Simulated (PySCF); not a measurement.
## Electronic structure of C₄H₉BO₂Si in real space

Input

```
{"job": {"kind": "uv", "xc": "PBE0", "basis": "def2-SVPD", "nstates": 8, "ntriplets": 3}, "charge": 0, "multiplicity": 1}
B     -1.148206    -1.619341     1.012609
Si     0.015351    -0.157462     0.482010
O      1.505121    -0.504726    -0.093098
C      1.933630    -1.550316    -0.915440
C      0.246669     1.455670     1.516923
O     -0.613981     2.216703     0.657146
C     -0.876609     1.328571    -0.356362
C     -1.568441     1.620670    -1.448981
H     -1.002907    -2.690172     0.564137
H     -2.051209    -1.470760     1.737238
H      1.405426    -2.478002    -0.685635
H      3.001979    -1.693119    -0.750115
H      1.763913    -1.297169    -1.964146
H     -0.150827     1.469133     2.532195
H      1.242606     1.900703     1.524438
H     -1.748005     0.873010    -2.199514
H     -1.961509     2.608636    -1.623315
```

Command:

```sh
OMP_NUM_THREADS=1 python probes_run.py task.json out
```

Geometry: GFN2-xTB.

Level of theory: PBE0/def2-SVPD, SCF density, gas phase in PySCF.

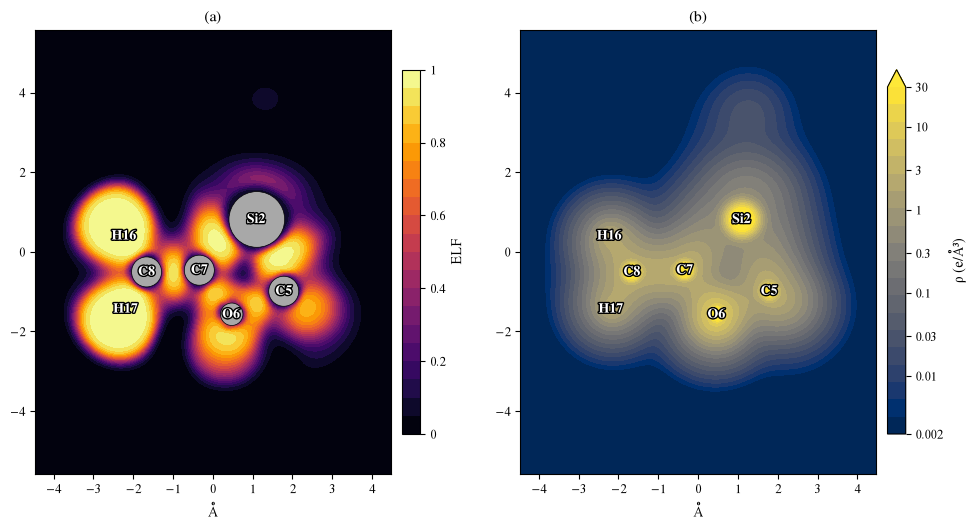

Figure 1. (a) electron localisation function; (b) electron density on the plane of atoms H16, C8 and H17. Grey discs cover the atomic cores in the ELF map.

Question: Describe what can be read from this map.

Answer: The plane passes through Si, C, O and H nuclei.
C–C (1.33 Å): ρ is about 2.3 e/Å³ halfway; the ELF peaks at about 0.95 between the atoms; a multiple bond.
C–O (1.37 Å): ρ is about 2.3 e/Å³ halfway, with its minimum of 1.9 e/Å³ about 0.5 Å from C; the ELF peaks at about 0.90 between the atoms; a shared but strongly polarised pair.
C–Si (1.93 Å): the density is about 0.88 e/Å³ at the midpoint; the ELF peaks at about 0.95 between the atoms; a shared electron pair.
C–H (1.07 Å): ρ is about 2 e/Å³ halfway; the ELF climbs to about 1 towards the hydrogen, as it does in any bond to H: a covalent bond by its length.
C–O (1.43 Å): the density is about 2 e/Å³ at the midpoint, with its minimum of 1.7 e/Å³ about 0.5 Å from C; the ELF peaks at about 0.90 between the atoms; a polar covalent bond.
The ELF also peaks beside O6, away from the bonds: lone-pair regions.

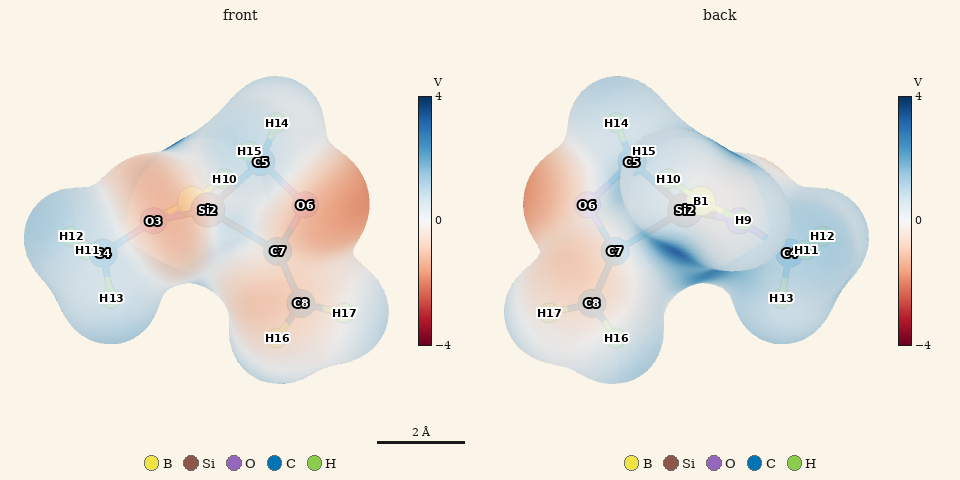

Figure 2. The molecular electrostatic potential painted on the density surface at 0.004 e/bohr³, seen from the front and from behind; the colour scale runs from red (negative) to blue (positive).

Question: Which sites attract a positive test charge, and which a negative one?

Answer: A positive charge is drawn to the negative regions and a negative charge to the positive ones. The most negative region (about −1.7 V) lies over O6, the most positive (about +3.2 V) over B1. O6 is a likely acceptor of a hydrogen bond.

Question: What dipole moment does the calculation give?

Answer: Its dipole moment is 3.04 D.

The TDDFT PBE0/def2-SVPD run behind this (17 atoms in its input) took 1.8 min of wall time on one thread of Arm Neoverse V1, with a peak memory of 0.97 GiB. The host was shared with other jobs.
